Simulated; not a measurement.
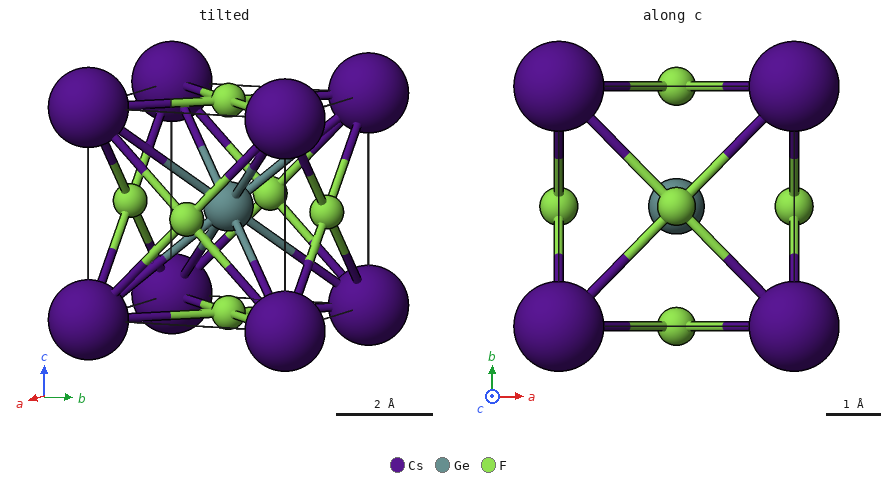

Ball-and-stick drawing of the structure, looking slightly off an axis and along the c axis. The edges of the unit cell are marked.

CsGeF3, a = 4.407 Å, b = 4.497 Å, c = 4.497 Å, α = 90.00°, β = 90.00°, γ = 90.00°. Strictly the space group is P4/mmm (No. 123, within 0.01 Å). It is a distorted form of a primitive cubic structure, space group Pm-3m (No. 221) within 0.25 Å: cubic perovskite. The model was built from a structure type filled with these elements by a generator (whether the compound takes this form wasn't checked). The cell was then strained or its atoms displaced on purpose. It went into a calculation with the program.

This one geometry was computed with an electronic-structure code (DFT, plane waves, PAW) at three levels of theory: PBE, r2SCAN and HSE06. It was relaxed with r2SCAN and then strained.

### Which level gives the highest pressure at this volume, and what does that say about its equilibrium volume?

Highest: PBE (3.7 GPa), which points to the largest equilibrium volume. Lowest, with the smallest volume: r2SCAN (1.3 GPa). Levels within 0.5 GPa of each other can't be told apart.

### How does the band gap change with the level of theory?

PBE: a gap of 1.71 eV, direct; r2SCAN: a gap of 1.95 eV, direct; HSE06: a gap of 2.63 eV, direct.

### Collect the results in a table.

| level | cutoff (eV) | k-mesh of the run's cell | gap (eV) | pressure (GPa) |
| --- | --- | --- | --- | --- |
| PBE | 420 | 6×6×6 | 1.71 | 3.7 |
| r2SCAN | 500 | 6×6×6 | 1.95 | 1.3 |
| HSE06 | 420 | 4×4×4 | 2.63 | 2.4 |

Gaps are taken on the k-mesh, the band path or extra points of each run.

Wall times with 5 atoms in the input: PBE single point, 3.9 s; r2SCAN single point, 11 s; HSE06 single point, 74 s. They ran on 2 threads (processor not recorded). Each time covers all that its run computed. The program was a development build.
